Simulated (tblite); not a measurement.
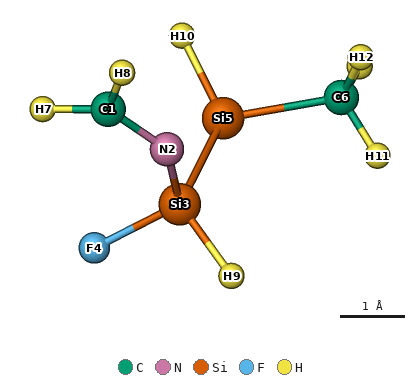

Figure 1. The input geometry (ball-and-stick view, seen at a tilt; atoms are numbered from 1 in the order of the input). Bond lengths as drawn: C–H 1.09 Å, C–N 1.26 Å, C–Si 1.90 Å, F–Si 1.63 Å, H–Si 1.45 to 1.48 Å, N–Si 1.70 Å and Si–Si 2.29 Å.

# Run report: C2H7FNSi2, frequency calculation

System: C2H7FNSi2, multiplicity 2.
Method: GFN2-xTB harmonic vibrations, gas phase (tblite 0.8.0).

It belongs to a series of runs on one base structure; here: H removed from Si.

Input file
```
{"job": {"kind": "ir", "xc": "GFN2-xTB", "basis": "xTB"}, "charge": 0, "multiplicity": 2}
C     -2.554799     1.039585    -1.017122
N     -1.740221     0.568790    -0.178218
Si    -0.859468    -0.871115     0.014956
F     -1.537734    -2.194047    -0.655679
Si     1.178180    -0.737212    -1.011603
C      2.541694     0.107426     0.013626
H     -2.999156     0.471080    -1.836392
H     -2.860630     2.077941    -0.930110
H     -0.933060    -1.137761     1.441413
H      1.293312    -0.185966    -2.380002
H      2.591306    -0.294402     1.022213
H      2.355996     1.176051     0.097165
H      3.520193    -0.019884    -0.439918
```

The first line tells a small driver script what to run in tblite; the rest is the geometry in Å.

Run as:
```bash
OMP_NUM_THREADS=1 python <driver script> task.json out
```

The program's output
```
mode    cm-1     km/mol
  1      27.0      0.06
  2      75.9      0.00
  3     103.0      2.99
  4     112.9      2.69
  5     132.0      4.98
  6     152.9     14.53
  7     187.5     21.76
  8     335.5     29.82
  9     367.5     11.50
 10     433.0      4.27
 11     468.7      0.69
 12     583.0    195.47
 13     628.4     43.89
 14     677.0     61.98
 15     718.9    111.87
 16     746.3     45.32
 17     783.0     17.50
 18     824.2     45.19
 19     834.9    209.37
 20     925.7     14.65
 21    1133.1     14.20
 22    1362.1      3.89
 23    1449.1     29.23
 24    1481.1      0.40
 25    1482.5      2.91
 26    1640.1    301.87
 27    2112.9    337.00
 28    2320.1    269.23
 29    2896.1     85.12
 30    2982.3     33.64
 31    3009.6     12.56
 32    3030.7     20.50
 33    3039.8      7.12
```

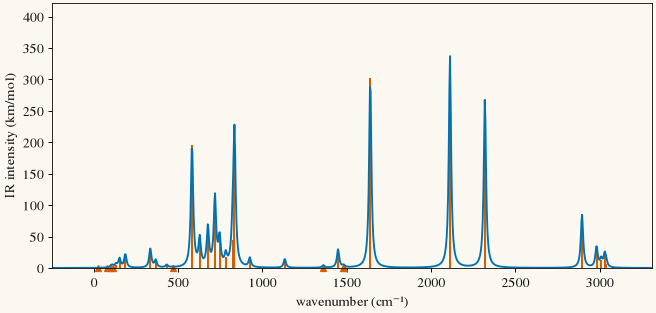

Figure 2. Harmonic infrared spectrum, unscaled: sticks (degenerate modes added up, dark ones marked on the axis) with a Lorentzian envelope of 16 cm⁻¹ full width, scaled to the tallest stick. 33 modes from 27 to 3040 cm⁻¹, none imaginary. The strongest line is at 2113 cm⁻¹ (337 km/mol).

Key numbers

| quantity | value |
| --- | --- |
| outcome | converged |
| total energy | −515.5733 eV |
| zero-point energy | 52.9760 kcal/mol |
| hardware | 1 CPU thread, shared host |
| peak memory | 0.18 GiB |

Timing: the GFN2-xTB harmonic vibrations run behind this (13 atoms in its input) took 0.43 s on one thread of Arm Neoverse V1. The machine was shared with other jobs.
